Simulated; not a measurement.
C2H8AlCl: molecular dynamics (part 1 of 3)

System: C2H8AlCl.
Method: RKS PBE-D4/def2-SVP.

It belongs to a series of runs on one base structure; here: dynamics from the highest image of the converged band. Figures and captions count atoms from 1; the log counts them from 0 in places.

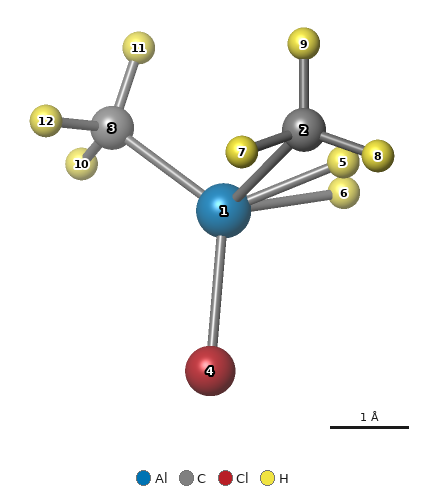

Figure 1. The starting structure (ball-and-stick view, seen at a tilt; atoms are numbered from 1 in the order of the input). Sticks mark near contacts. Bond lengths as drawn: Al–C 1.95 to 2.13 Å, Al–Cl 2.13 Å, Al–H 1.67 to 1.76 Å and C–H 1.11 to 1.12 Å.

### Input
```yaml
crystal:
  periodic: [false, false, false]
  atoms:
    - { symbol: Al, position_ang: [-0.615682, 0.341735, 0.28355] }
    - { symbol: C, position_ang: [1.369548, -0.171667, 0.858037] }
    - { symbol: C, position_ang: [-0.936269, 0.056123, -1.615967] }
    - { symbol: Cl, position_ang: [-1.237706, 2.064909, 1.36969] }
    - { symbol: H, position_ang: [0.078096, -0.845231, 1.231228] }
    - { symbol: H, position_ang: [-0.976712, -1.079699, 1.25386] }
    - { symbol: H, position_ang: [1.731221, 0.822428, 0.504555] }
    - { symbol: H, position_ang: [1.725227, -0.254784, 1.90491] }
    - { symbol: H, position_ang: [1.859687, -0.946818, 0.236125] }
    - { symbol: H, position_ang: [-2.014689, 0.130666, -1.863286] }
    - { symbol: H, position_ang: [-0.578137, -0.940858, -1.945519] }
    - { symbol: H, position_ang: [-0.404584, 0.823195, -2.217286] }
basis:
  gaussian: { orbitals: def2-SVP }
hamiltonian:
  xc: pbe
  dispersion: d4
md:
  timestep: 0.5
  n_steps: 200
  ensemble: nve
  temperature: 300.0
  initial_velocities: maxwell_boltzmann
  seed: 11576
```

Launched with:
```bash
dft run input.yaml --threads 2 --pin off --max-ram 3072MiB --backend cpu --events-out ev --progress --plain --runs-dir out
```

### The program's output
```
Engine: dft, aarch64-unknown-linux-gnu
Functional definition: PBE
  parameter kappa = 0.804
  parameter beta = 0.06672455060314922
  exchange = pbe_x(kappa = kappa, mu = beta*pi^2/3)
  correlation = pbe_c(beta = beta)
1168 factors; their error is unknown
mean field evaluation 1: about -21291.2383 eV, gradient 7.4e1 eV
mean field evaluation 2: about -21267.8441 eV, gradient 1.1e2 eV
mean field evaluation 4: about -21304.7573 eV, gradient 6.3e0 eV
mean field evaluation 8: about -21304.8771 eV, gradient 1.8e-1 eV
mean field evaluation 16: about -21304.8250 eV, gradient 1.2e-4 eV
mean field -21304.82498708 eV, -782.9378773462 hartree, gradient 2.8e-5 eV, S^2 0.000000; 0 other end points of the search recorded, 0 dependent functions left out
the calculation of the forces begins
reference -21304.82502640 eV, -782.9378787913 hartree; 25, 25 occupied and 79, 79 virtual orbitals, 1168 factors
md step     0: t =     0.00 fs  T =   300.0 K  F+E_penalty+E_count = -21305.05195219 eV  E_kin = 0.387780 eV  conserved = -21304.66417220 eV  (27 SCF iters)
these checks for a lower state are left out or cut short: starts, cluster_reference, orbital_swaps, neighbouring_geometries, increment
1168 factors; their error is unknown
mean field -21304.81346099 eV, -782.9374537701 hartree, gradient 1.2e-5 eV, S^2 0.000000; 0 other end points of the search recorded, 0 dependent functions left out
the calculation of the forces begins
reference -21304.81350034 eV, -782.9374552162 hartree; 25, 25 occupied and 79, 79 virtual orbitals, 1168 factors
md step     1: t =     0.50 fs  T =   291.2 K  F+E_penalty+E_count = -21305.04044792 eV  E_kin = 0.376392 eV  conserved = -21304.66405607 eV  (30 SCF iters, 3 dispersion substeps)
[... from here on the SCF iterations and repeated set-up lines of each step are left out, up to the last step ...]
md step     2: t =     1.00 fs  T =   266.7 K  F+E_penalty+E_count = -21305.00831737 eV  E_kin = 0.344778 eV  conserved = -21304.66353888 eV  (30 SCF iters, 3 dispersion substeps)
md step     3: t =     1.50 fs  T =   233.0 K  F+E_penalty+E_count = -21304.96394126 eV  E_kin = 0.301185 eV  conserved = -21304.66275587 eV  (30 SCF iters, 3 dispersion substeps)
md step     4: t =     2.00 fs  T =   199.4 K  F+E_penalty+E_count = -21304.91966492 eV  E_kin = 0.257680 eV  conserved = -21304.66198483 eV  (30 SCF iters, 3 dispersion substeps)
md step     5: t =     2.50 fs  T =   174.8 K  F+E_penalty+E_count = -21304.88751536 eV  E_kin = 0.225988 eV  conserved = -21304.66152759 eV  (30 SCF iters, 3 dispersion substeps)
md step     6: t =     3.00 fs  T =   164.9 K  F+E_penalty+E_count = -21304.87464225 eV  E_kin = 0.213101 eV  conserved = -21304.66154103 eV  (30 SCF iters, 3 dispersion substeps)
md step     7: t =     3.50 fs  T =   169.4 K  F+E_penalty+E_count = -21304.88094942 eV  E_kin = 0.218999 eV  conserved = -21304.66195004 eV  (30 SCF iters, 3 dispersion substeps)
md step     8: t =     4.00 fs  T =   183.9 K  F+E_penalty+E_count = -21304.90018040 eV  E_kin = 0.237664 eV  conserved = -21304.66251592 eV  (30 SCF iters, 3 dispersion substeps)
md step     9: t =     4.50 fs  T =   201.5 K  F+E_penalty+E_count = -21304.92349018 eV  E_kin = 0.260499 eV  conserved = -21304.66299088 eV  (30 SCF iters, 3 dispersion substeps)
md step    10: t =     5.00 fs  T =   216.6 K  F+E_penalty+E_count = -21304.94326235 eV  E_kin = 0.280032 eV  conserved = -21304.66323040 eV  (30 SCF iters, 3 dispersion substeps)
md step    11: t =     5.50 fs  T =   226.1 K  F+E_penalty+E_count = -21304.95545669 eV  E_kin = 0.292246 eV  conserved = -21304.66321108 eV  (30 SCF iters, 3 dispersion substeps)
md step    12: t =     6.00 fs  T =   229.9 K  F+E_penalty+E_count = -21304.96011563 eV  E_kin = 0.297126 eV  conserved = -21304.66298970 eV  (29 SCF iters, 3 dispersion substeps)
md step    13: t =     6.50 fs  T =   230.5 K  F+E_penalty+E_count = -21304.96056477 eV  E_kin = 0.297905 eV  conserved = -21304.66265943 eV  (29 SCF iters, 3 dispersion substeps)
md step    14: t =     7.00 fs  T =   231.8 K  F+E_penalty+E_count = -21304.96197174 eV  E_kin = 0.299648 eV  conserved = -21304.66232369 eV  (29 SCF iters, 3 dispersion substeps)
md step    15: t =     7.50 fs  T =   238.0 K  F+E_penalty+E_count = -21304.96969348 eV  E_kin = 0.307609 eV  conserved = -21304.66208455 eV  (29 SCF iters, 3 dispersion substeps)
md step    16: t =     8.00 fs  T =   251.9 K  F+E_penalty+E_count = -21304.98764951 eV  E_kin = 0.325621 eV  conserved = -21304.66202896 eV  (29 SCF iters, 3 dispersion substeps)
md step    17: t =     8.50 fs  T =   274.4 K  F+E_penalty+E_count = -21305.01696146 eV  E_kin = 0.354753 eV  conserved = -21304.66220882 eV  (29 SCF iters, 3 dispersion substeps)
md step    18: t =     9.00 fs  T =   303.7 K  F+E_penalty+E_count = -21305.05517695 eV  E_kin = 0.392558 eV  conserved = -21304.66261858 eV  (28 SCF iters, 3 dispersion substeps)
md step    19: t =     9.50 fs  T =   335.2 K  F+E_penalty+E_count = -21305.09641180 eV  E_kin = 0.433232 eV  conserved = -21304.66317964 eV  (29 SCF iters, 3 dispersion substeps)
md step    20: t =    10.00 fs  T =   362.7 K  F+E_penalty+E_count = -21305.13262723 eV  E_kin = 0.468887 eV  conserved = -21304.66374014 eV  (28 SCF iters, 3 dispersion substeps)
md step    21: t =    10.50 fs  T =   380.6 K  F+E_penalty+E_count = -21305.15601787 eV  E_kin = 0.491920 eV  conserved = -21304.66409767 eV  (28 SCF iters, 3 dispersion substeps)
md step    22: t =    11.00 fs  T =   385.3 K  F+E_penalty+E_count = -21305.16211250 eV  E_kin = 0.498055 eV  conserved = -21304.66405706 eV  (30 SCF iters, 3 dispersion substeps)
md step    23: t =    11.50 fs  T =   378.4 K  F+E_penalty+E_count = -21305.15264734 eV  E_kin = 0.489119 eV  conserved = -21304.66352810 eV  (29 SCF iters, 3 dispersion substeps)
md step    24: t =    12.00 fs  T =   366.8 K  F+E_penalty+E_count = -21305.13673865 eV  E_kin = 0.474114 eV  conserved = -21304.66262497 eV  (29 SCF iters, 3 dispersion substeps)
md step    25: t =    12.50 fs  T =   361.5 K  F+E_penalty+E_count = -21305.12892934 eV  E_kin = 0.467241 eV  conserved = -21304.66168814 eV  (29 SCF iters, 3 dispersion substeps)
md step    26: t =    13.00 fs  T =   373.5 K  F+E_penalty+E_count = -21305.14390819 eV  E_kin = 0.482752 eV  conserved = -21304.66115657 eV  (28 SCF iters, 3 dispersion substeps)
md step    27: t =    13.50 fs  T =   408.9 K  F+E_penalty+E_count = -21305.18989027 eV  E_kin = 0.528565 eV  conserved = -21304.66132541 eV  (28 SCF iters, 3 dispersion substeps)
md step    28: t =    14.00 fs  T =   465.8 K  F+E_penalty+E_count = -21305.26422494 eV  E_kin = 0.602068 eV  conserved = -21304.66215699 eV  (28 SCF iters, 3 dispersion substeps)
md step    29: t =    14.50 fs  T =   534.3 K  F+E_penalty+E_count = -21305.35397407 eV  E_kin = 0.690672 eV  conserved = -21304.66330189 eV  (28 SCF iters, 3 dispersion substeps)
md step    30: t =    15.00 fs  T =   601.0 K  F+E_penalty+E_count = -21305.44116134 eV  E_kin = 0.776849 eV  conserved = -21304.66431194 eV  (27 SCF iters, 3 dispersion substeps)
md step    31: t =    15.50 fs  T =   653.5 K  F+E_penalty+E_count = -21305.50960089 eV  E_kin = 0.844731 eV  conserved = -21304.66487038 eV  (28 SCF iters, 3 dispersion substeps)
md step    32: t =    16.00 fs  T =   684.7 K  F+E_penalty+E_count = -21305.54988898 eV  E_kin = 0.885000 eV  conserved = -21304.66488856 eV  (28 SCF iters, 3 dispersion substeps)
md step    33: t =    16.50 fs  T =   693.6 K  F+E_penalty+E_count = -21305.56100341 eV  E_kin = 0.896542 eV  conserved = -21304.66446136 eV  (28 SCF iters, 3 dispersion substeps)
md step    34: t =    17.00 fs  T =   684.9 K  F+E_penalty+E_count = -21305.54903066 eV  E_kin = 0.885261 eV  conserved = -21304.66376989 eV  (28 SCF iters, 3 dispersion substeps)
md step    35: t =    17.50 fs  T =   666.4 K  F+E_penalty+E_count = -21305.52443642 eV  E_kin = 0.861434 eV  conserved = -21304.66300250 eV  (27 SCF iters, 3 dispersion substeps)
md step    36: t =    18.00 fs  T =   647.4 K  F+E_penalty+E_count = -21305.49909146 eV  E_kin = 0.836772 eV  conserved = -21304.66231921 eV  (28 SCF iters, 3 dispersion substeps)
md step    37: t =    18.50 fs  T =   635.8 K  F+E_penalty+E_count = -21305.48367163 eV  E_kin = 0.821828 eV  conserved = -21304.66184347 eV  (28 SCF iters, 3 dispersion substeps)
md step    38: t =    19.00 fs  T =   637.5 K  F+E_penalty+E_count = -21305.48563658 eV  E_kin = 0.823978 eV  conserved = -21304.66165889 eV  (29 SCF iters, 3 dispersion substeps)
md step    39: t =    19.50 fs  T =   654.6 K  F+E_penalty+E_count = -21305.50787426 eV  E_kin = 0.846072 eV  conserved = -21304.66180257 eV  (27 SCF iters, 3 dispersion substeps)
md step    40: t =    20.00 fs  T =   685.3 K  F+E_penalty+E_count = -21305.54812557 eV  E_kin = 0.885868 eV  conserved = -21304.66225711 eV  (27 SCF iters, 3 dispersion substeps)
md step    41: t =    20.50 fs  T =   724.4 K  F+E_penalty+E_count = -21305.59931372 eV  E_kin = 0.936369 eV  conserved = -21304.66294494 eV  (28 SCF iters, 3 dispersion substeps)
md step    42: t =    21.00 fs  T =   763.7 K  F+E_penalty+E_count = -21305.65084313 eV  E_kin = 0.987113 eV  conserved = -21304.66373008 eV  (27 SCF iters, 3 dispersion substeps)
md step    43: t =    21.50 fs  T =   794.1 K  F+E_penalty+E_count = -21305.69083234 eV  E_kin = 1.026409 eV  conserved = -21304.66442330 eV  (27 SCF iters, 3 dispersion substeps)
md step    44: t =    22.00 fs  T =   807.9 K  F+E_penalty+E_count = -21305.70914866 eV  E_kin = 1.044348 eV  conserved = -21304.66480112 eV  (28 SCF iters, 3 dispersion substeps)
md step    45: t =    22.50 fs  T =   801.7 K  F+E_penalty+E_count = -21305.70087546 eV  E_kin = 1.036217 eV  conserved = -21304.66465889 eV  (27 SCF iters, 3 dispersion substeps)
md step    46: t =    23.00 fs  T =   777.8 K  F+E_penalty+E_count = -21305.66931314 eV  E_kin = 1.005397 eV  conserved = -21304.66391578 eV  (27 SCF iters, 3 dispersion substeps)
md step    47: t =    23.50 fs  T =   745.9 K  F+E_penalty+E_count = -21305.62691067 eV  E_kin = 0.964172 eV  conserved = -21304.66273856 eV  (27 SCF iters, 3 dispersion substeps)
md step    48: t =    24.00 fs  T =   720.1 K  F+E_penalty+E_count = -21305.59238454 eV  E_kin = 0.930806 eV  conserved = -21304.66157834 eV  (27 SCF iters, 3 dispersion substeps)
md step    49: t =    24.50 fs  T =   713.8 K  F+E_penalty+E_count = -21305.58369788 eV  E_kin = 0.922694 eV  conserved = -21304.66100369 eV  (27 SCF iters, 3 dispersion substeps)
md step    50: t =    25.00 fs  T =   733.5 K  F+E_penalty+E_count = -21305.60953981 eV  E_kin = 0.948179 eV  conserved = -21304.66136098 eV  (27 SCF iters, 3 dispersion substeps)
md step    51: t =    25.50 fs  T =   775.0 K  F+E_penalty+E_count = -21305.66428043 eV  E_kin = 1.001768 eV  conserved = -21304.66251231 eV  (27 SCF iters, 3 dispersion substeps)
md step    52: t =    26.00 fs  T =   824.8 K  F+E_penalty+E_count = -21305.73009080 eV  E_kin = 1.066180 eV  conserved = -21304.66391099 eV  (27 SCF iters, 3 dispersion substeps)
md step    53: t =    26.50 fs  T =   866.6 K  F+E_penalty+E_count = -21305.78511153 eV  E_kin = 1.120156 eV  conserved = -21304.66495567 eV  (27 SCF iters, 3 dispersion substeps)
md step    54: t =    27.00 fs  T =   887.6 K  F+E_penalty+E_count = -21305.81257273 eV  E_kin = 1.147263 eV  conserved = -21304.66530969 eV  (27 SCF iters, 3 dispersion substeps)
md step    55: t =    27.50 fs  T =   882.9 K  F+E_penalty+E_count = -21305.80614801 eV  E_kin = 1.141174 eV  conserved = -21304.66497451 eV  (27 SCF iters, 3 dispersion substeps)
md step    56: t =    28.00 fs  T =   855.7 K  F+E_penalty+E_count = -21305.77024962 eV  E_kin = 1.106078 eV  conserved = -21304.66417191 eV  (27 SCF iters, 3 dispersion substeps)
md step    57: t =    28.50 fs  T =   815.1 K  F+E_penalty+E_count = -21305.71682691 eV  E_kin = 1.053635 eV  conserved = -21304.66319191 eV  (27 SCF iters, 3 dispersion substeps)
md step    58: t =    29.00 fs  T =   772.6 K  F+E_penalty+E_count = -21305.66092244 eV  E_kin = 0.998631 eV  conserved = -21304.66229192 eV  (27 SCF iters, 3 dispersion substeps)
md step    59: t =    29.50 fs  T =   738.8 K  F+E_penalty+E_count = -21305.61658434 eV  E_kin = 0.954931 eV  conserved = -21304.66165310 eV  (27 SCF iters, 3 dispersion substeps)
md step    60: t =    30.00 fs  T =   721.4 K  F+E_penalty+E_count = -21305.59390976 eV  E_kin = 0.932542 eV  conserved = -21304.66136786 eV  (28 SCF iters, 3 dispersion substeps)
md step    61: t =    30.50 fs  T =   724.1 K  F+E_penalty+E_count = -21305.59748037 eV  E_kin = 0.936035 eV  conserved = -21304.66144523 eV  (27 SCF iters, 3 dispersion substeps)
md step    62: t =    31.00 fs  T =   746.0 K  F+E_penalty+E_count = -21305.62613590 eV  E_kin = 0.964305 eV  conserved = -21304.66183109 eV  (27 SCF iters, 3 dispersion substeps)
md step    63: t =    31.50 fs  T =   782.4 K  F+E_penalty+E_count = -21305.67378640 eV  E_kin = 1.011350 eV  conserved = -21304.66243613 eV  (28 SCF iters, 3 dispersion substeps)
md step    64: t =    32.00 fs  T =   826.0 K  F+E_penalty+E_count = -21305.73084738 eV  E_kin = 1.067693 eV  conserved = -21304.66315481 eV  (27 SCF iters, 3 dispersion substeps)
md step    65: t =    32.50 fs  T =   868.1 K  F+E_penalty+E_count = -21305.78599758 eV  E_kin = 1.122132 eV  conserved = -21304.66386537 eV  (28 SCF iters, 3 dispersion substeps)
md step    66: t =    33.00 fs  T =   900.4 K  F+E_penalty+E_count = -21305.82821378 eV  E_kin = 1.163793 eV  conserved = -21304.66442053 eV  (28 SCF iters, 3 dispersion substeps)
md step    67: t =    33.50 fs  T =   916.4 K  F+E_penalty+E_count = -21305.84916457 eV  E_kin = 1.184514 eV  conserved = -21304.66465072 eV  (28 SCF iters, 3 dispersion substeps)
md step    68: t =    34.00 fs  T =   914.0 K  F+E_penalty+E_count = -21305.84582495 eV  E_kin = 1.181415 eV  conserved = -21304.66441041 eV  (27 SCF iters, 3 dispersion substeps)
md step    69: t =    34.50 fs  T =   896.6 K  F+E_penalty+E_count = -21305.82256371 eV  E_kin = 1.158893 eV  conserved = -21304.66367075 eV  (27 SCF iters, 3 dispersion substeps)
md step    70: t =    35.00 fs  T =   873.2 K  F+E_penalty+E_count = -21305.79131896 eV  E_kin = 1.128701 eV  conserved = -21304.66261826 eV  (27 SCF iters, 3 dispersion substeps)
md step    71: t =    35.50 fs  T =   856.3 K  F+E_penalty+E_count = -21305.76849733 eV  E_kin = 1.106830 eV  conserved = -21304.66166733 eV  (27 SCF iters, 3 dispersion substeps)
md step    72: t =    36.00 fs  T =   856.6 K  F+E_penalty+E_count = -21305.76859040 eV  E_kin = 1.107291 eV  conserved = -21304.66129902 eV  (27 SCF iters, 3 dispersion substeps)
md step    73: t =    36.50 fs  T =   878.3 K  F+E_penalty+E_count = -21305.79702418 eV  E_kin = 1.135263 eV  conserved = -21304.66176103 eV  (27 SCF iters, 3 dispersion substeps)
md step    74: t =    37.00 fs  T =   915.8 K  F+E_penalty+E_count = -21305.84659841 eV  E_kin = 1.183741 eV  conserved = -21304.66285742 eV  (27 SCF iters, 3 dispersion substeps)
md step    75: t =    37.50 fs  T =   956.5 K  F+E_penalty+E_count = -21305.90045792 eV  E_kin = 1.236407 eV  conserved = -21304.66405099 eV  (27 SCF iters, 3 dispersion substeps)
md step    76: t =    38.00 fs  T =   986.6 K  F+E_penalty+E_count = -21305.94008870 eV  E_kin = 1.275281 eV  conserved = -21304.66480780 eV  (27 SCF iters, 3 dispersion substeps)
md step    77: t =    38.50 fs  T =   996.8 K  F+E_penalty+E_count = -21305.95339415 eV  E_kin = 1.288514 eV  conserved = -21304.66488050 eV  (28 SCF iters, 3 dispersion substeps)
md step    78: t =    39.00 fs  T =   985.8 K  F+E_penalty+E_count = -21305.93865114 eV  E_kin = 1.274302 eV  conserved = -21304.66434928 eV  (28 SCF iters, 3 dispersion substeps)
md step    79: t =    39.50 fs  T =   959.3 K  F+E_penalty+E_count = -21305.90354230 eV  E_kin = 1.240054 eV  conserved = -21304.66348861 eV  (28 SCF iters, 3 dispersion substeps)
md step    80: t =    40.00 fs  T =   927.2 K  F+E_penalty+E_count = -21305.86109720 eV  E_kin = 1.198490 eV  conserved = -21304.66260724 eV  (28 SCF iters, 3 dispersion substeps)
md step    81: t =    40.50 fs  T =   899.7 K  F+E_penalty+E_count = -21305.82494133 eV  E_kin = 1.162999 eV  conserved = -21304.66194217 eV  (29 SCF iters, 3 dispersion substeps)
md step    82: t =    41.00 fs  T =   885.0 K  F+E_penalty+E_count = -21305.80554090 eV  E_kin = 1.143925 eV  conserved = -21304.66161636 eV  (27 SCF iters, 3 dispersion substeps)
md step    83: t =    41.50 fs  T =   887.0 K  F+E_penalty+E_count = -21305.80817305 eV  E_kin = 1.146529 eV  conserved = -21304.66164441 eV  (27 SCF iters, 3 dispersion substeps)
md step    84: t =    42.00 fs  T =   905.6 K  F+E_penalty+E_count = -21305.83258807 eV  E_kin = 1.170620 eV  conserved = -21304.66196821 eV  (27 SCF iters, 3 dispersion substeps)
md step    85: t =    42.50 fs  T =   937.1 K  F+E_penalty+E_count = -21305.87385354 eV  E_kin = 1.211354 eV  conserved = -21304.66249921 eV  (27 SCF iters, 3 dispersion substeps)
md step    86: t =    43.00 fs  T =   975.3 K  F+E_penalty+E_count = -21305.92375371 eV  E_kin = 1.260611 eV  conserved = -21304.66314275 eV  (27 SCF iters, 3 dispersion substeps)
md step    87: t =    43.50 fs  T =  1012.4 K  F+E_penalty+E_count = -21305.97236449 eV  E_kin = 1.308570 eV  conserved = -21304.66379458 eV  (27 SCF iters, 3 dispersion substeps)
md step    88: t =    44.00 fs  T =  1040.9 K  F+E_penalty+E_count = -21306.00981971 eV  E_kin = 1.345498 eV  conserved = -21304.66432208 eV  (28 SCF iters, 3 dispersion substeps)
md step    89: t =    44.50 fs  T =  1055.2 K  F+E_penalty+E_count = -21306.02849020 eV  E_kin = 1.363931 eV  conserved = -21304.66455918 eV  (28 SCF iters, 3 dispersion substeps)
md step    90: t =    45.00 fs  T =  1053.1 K  F+E_penalty+E_count = -21306.02555222 eV  E_kin = 1.361201 eV  conserved = -21304.66435161 eV  (28 SCF iters, 3 dispersion substeps)
md step    91: t =    45.50 fs  T =  1037.9 K  F+E_penalty+E_count = -21306.00519824 eV  E_kin = 1.341539 eV  conserved = -21304.66365875 eV  (28 SCF iters, 3 dispersion substeps)
md step    92: t =    46.00 fs  T =  1018.3 K  F+E_penalty+E_count = -21305.97895783 eV  E_kin = 1.316292 eV  conserved = -21304.66266543 eV  (28 SCF iters, 3 dispersion substeps)
md step    93: t =    46.50 fs  T =  1006.3 K  F+E_penalty+E_count = -21305.96257262 eV  E_kin = 1.300777 eV  conserved = -21304.66179529 eV  (27 SCF iters, 3 dispersion substeps)
md step    94: t =    47.00 fs  T =  1011.8 K  F+E_penalty+E_count = -21305.96943001 eV  E_kin = 1.307900 eV  conserved = -21304.66152972 eV  (27 SCF iters, 3 dispersion substeps)
md step    95: t =    47.50 fs  T =  1037.7 K  F+E_penalty+E_count = -21306.00337005 eV  E_kin = 1.341276 eV  conserved = -21304.66209389 eV  (27 SCF iters, 3 dispersion substeps)
md step    96: t =    48.00 fs  T =  1077.0 K  F+E_penalty+E_count = -21306.05544449 eV  E_kin = 1.392185 eV  conserved = -21304.66325987 eV  (28 SCF iters, 3 dispersion substeps)
md step    97: t =    48.50 fs  T =  1116.3 K  F+E_penalty+E_count = -21306.10739768 eV  E_kin = 1.442926 eV  conserved = -21304.66447205 eV  (27 SCF iters, 3 dispersion substeps)
md step    98: t =    49.00 fs  T =  1141.0 K  F+E_penalty+E_count = -21306.14002977 eV  E_kin = 1.474835 eV  conserved = -21304.66519459 eV  (27 SCF iters, 3 dispersion substeps)
md step    99: t =    49.50 fs  T =  1142.1 K  F+E_penalty+E_count = -21306.14140084 eV  E_kin = 1.476214 eV  conserved = -21304.66518703 eV  (28 SCF iters, 3 dispersion substeps)
md step   100: t =    50.00 fs  T =  1118.8 K  F+E_penalty+E_count = -21306.11073212 eV  E_kin = 1.446184 eV  conserved = -21304.66454799 eV  (28 SCF iters, 3 dispersion substeps)
md step   101: t =    50.50 fs  T =  1078.1 K  F+E_penalty+E_count = -21306.05715943 eV  E_kin = 1.393571 eV  conserved = -21304.66358836 eV  (28 SCF iters, 3 dispersion substeps)
md step   102: t =    51.00 fs  T =  1030.8 K  F+E_penalty+E_count = -21305.99511350 eV  E_kin = 1.332454 eV  conserved = -21304.66265972 eV  (28 SCF iters, 3 dispersion substeps)
```

Time and hardware: the PBE-D4/def2-SVP dynamics run behind this (12 atoms in its input) needed 5.2 min on 2 threads of Arm Neoverse V2, with a peak memory of 0.14 GiB. The host was shared, so the time is rough. The program was a development build.
